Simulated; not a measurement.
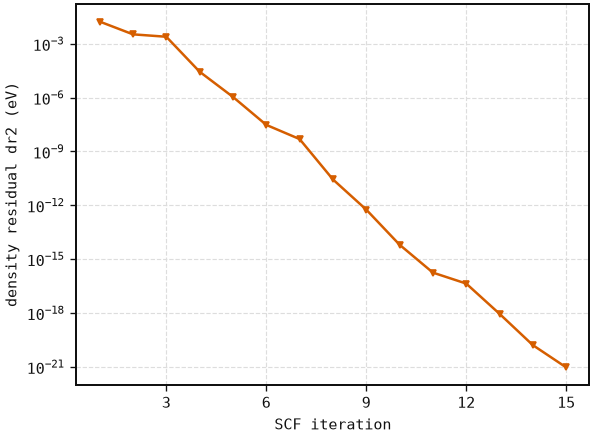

The plot shows the SCF iterations of a calculation: density residual dr2. The starting density is a sum of atomic densities corrected by a trained network.

LaC (2 atoms in the cell), run with an electronic-structure code.

```
crystal:
  lattice:
    - [3.761546585414, 0.0, 0.0]
    - [-1.880773292707, 3.257594900488, 0.0]
    - [0.0, 0.0, 3.2120628345]
  atoms:
    - { symbol: La, position: [-3.700743415525e-17, 0.0, 0.0] }
    - { symbol: C, position: [0.6666666666667, 0.3333333333333, 0.5] }
basis:
  ecutwfc: 420
  ecutrho_ratio: 4
kpoints:
  mp_grid: { grid: [10, 10, 10] }
hamiltonian:
  xc: pbe
scf:
  occupations: { method: gaussian, width: 0.05 }
  convergence: { dr2_threshold: 1.0e-20 }
  max_iter: 100
output:
  forces: true
  stress: true
```

Command:
```bash
dft run input.yaml --threads 2 --pin off --max-ram 2662MiB --backend cpu --events-out ev --progress --plain --runs-dir out
```

### Was self-consistency reached?

It converged, after 15 iterations. The residual falls at every step.

### Read the residual at the first and at the last step drawn.

It starts near 0.02 and ends near 9 × 10⁻²² eV.

### Is anything amiss with this input?

The input holds an odd setting (a threshold meant to be out of reach), but it does no harm here.

The run behind this (2 atoms in its input) took 3.3 s of wall time on 2 threads of Arm Neoverse V1, with a peak memory of 0.34 GiB. The host was shared, so the time is rough. The program was a development build.
